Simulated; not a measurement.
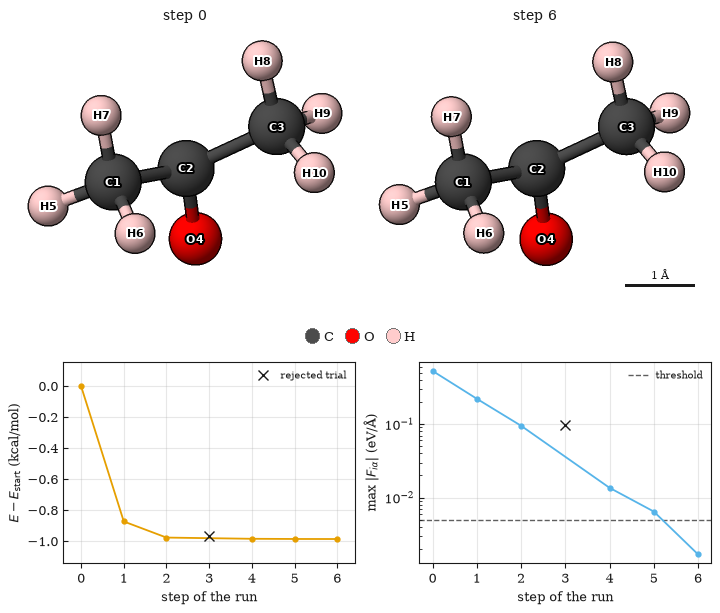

First and last geometry of a relaxation of C3H6O (multiplicity 3), with the history of the run. Style: ball-and-stick. Shown from a free direction.

The start comes from PBE-D4/def2-SVP.

The calculation used UKS PBE0-D4/def2-TZVP. Settings: force threshold 0.005 eV/Å; at most 150 steps.

**Did the run converge, and what did it change?**

It converged. O4 moves most after the best rigid fit: 0.036 Å. By element the largest moves are O 0.036 Å, C 0.033 Å, H 0.031 Å. Near-neighbour distances that change, for instance: C1–C2 1.524 → 1.504 Å, C1–H6 1.119 → 1.100 Å, C1–H5 1.108 → 1.091 Å. Among the angles between lasting bonds that change: C1–C2–C3 116.7° → 118.8°. The energy falls by 0.98 kcal/mol in 5 accepted moves (6 points after the start). Largest force component: 0.53 eV/Å at the start, 0.0017 eV/Å at the end. The line search rejected the trial step at point 3 of the run, counted from 0. Cost: 31 s on 4 threads of Intel Xeon Platinum 8259CL @ 2.50GHz (shared host).
